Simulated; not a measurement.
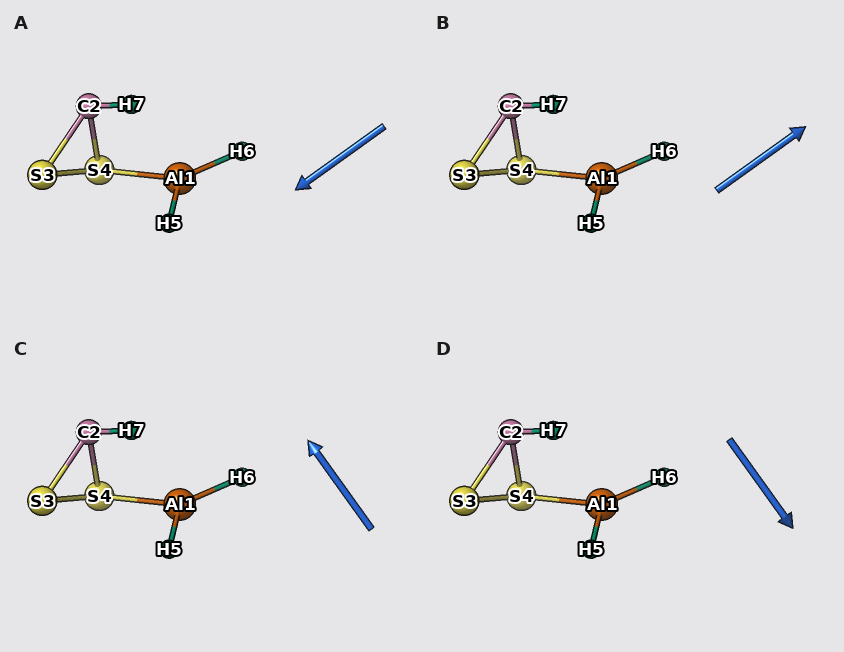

The same molecule four times, each with an arrow. The geometry was computed by an optimisation with PBE0-D4/def2-TZVP. No frequency run is at hand to confirm it as a minimum. Level of theory: RKS PBE0-D4/def2-TZVP.

Which arrow points along the dipole moment, from the negative to the positive end?

Answer. D. The dipole moment is 1.83 D; it points from the side of C2 to the side of H5 (the outermost atoms at the two ends).

Cost: the PBE0-D4/def2-TZVP run behind this (7 atoms in its input) needed 10 s of wall time on 2 threads of AMD EPYC 9R45. The host was shared with other jobs. The program was a development build.
